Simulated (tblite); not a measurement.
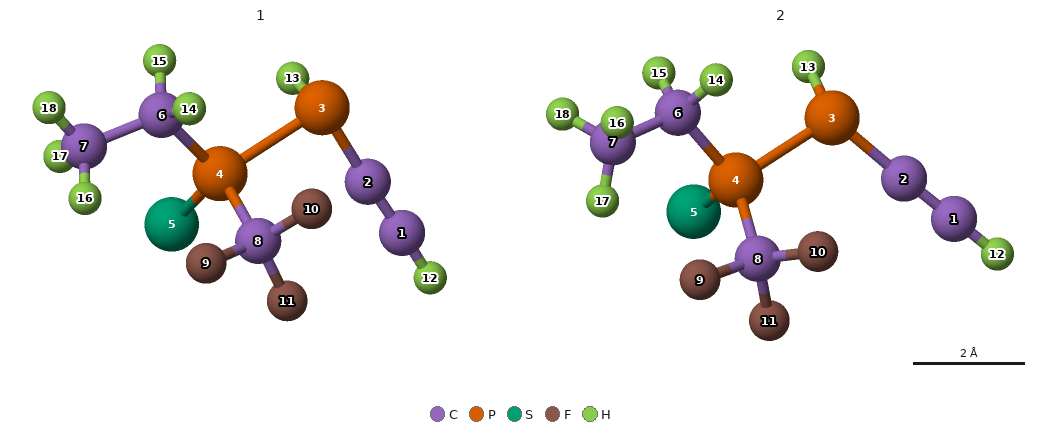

Two geometries of C5H7F3P2S, drawn at one scale. One is the start of a relaxation, the other its converged end. A ball-and-stick model, seen at a tilt.

Level of theory: tblite, GFN2-xTB geometry optimisation, gas phase. 

Question: Which one is relaxed?

Answer: Structure 1 is the relaxed one. Over 138 geometry steps the energy falls by 75.5 kcal/mol. H16 moves most after the best rigid fit: 1.67 Å. Largest moves by element: H 1.67 Å, F 0.89 Å, C 0.64 Å, P 0.36 Å, S 0.26 Å. Near-neighbour distances that change, for instance: P4–S5 1.720 → 1.938 Å, P4–C8 1.791 → 1.907 Å, C8–F11 1.398 → 1.330 Å, P3–H13 1.470 → 1.406 Å. Among the angles between lasting bonds that change: C2–P3–P4 110.8° → 92.1°, P4–P3–H13 107.4° → 89.5°, C2–P3–H13 112.2° → 95.0°. Groups turn about C6–C7 by about 50°, P4–C6 by about 35°.

The GFN2-xTB geometry optimisation behind this (18 atoms in its input) took 1.5 s on one thread of AMD EPYC 9R14, with a peak memory of 0.18 GiB. The host was shared with other jobs, which can slow a run.
